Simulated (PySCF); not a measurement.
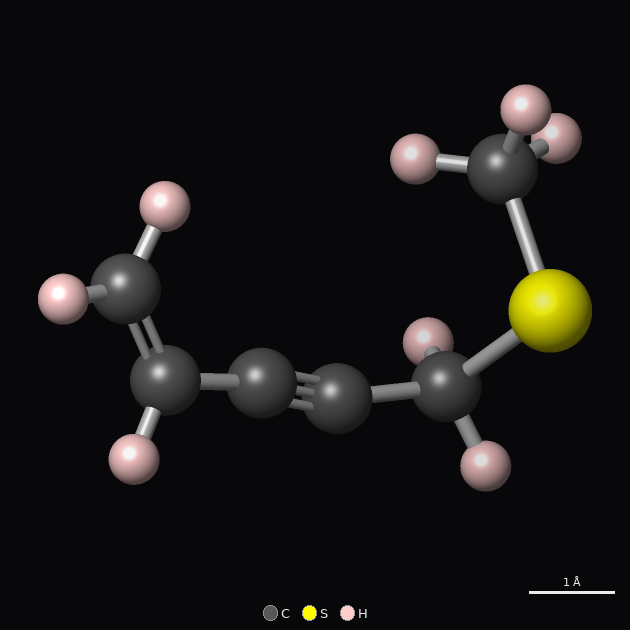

A ball-and-stick model of a molecule.

Geometry: a frame of a GFN2-xTB molecular-dynamics simulation, not a minimum.

Count the atoms of each element.

C₆H₈S, 15 atoms: 6 carbon, 8 hydrogen and 1 sulfur.

Does it have rings?

It has no ring.

What is its SMILES?

C=CC#CCSC

The PBE0/pcSseg-1 NMR shielding run behind this (15 atoms in its input) needed 49 s on one thread (processor not recorded).
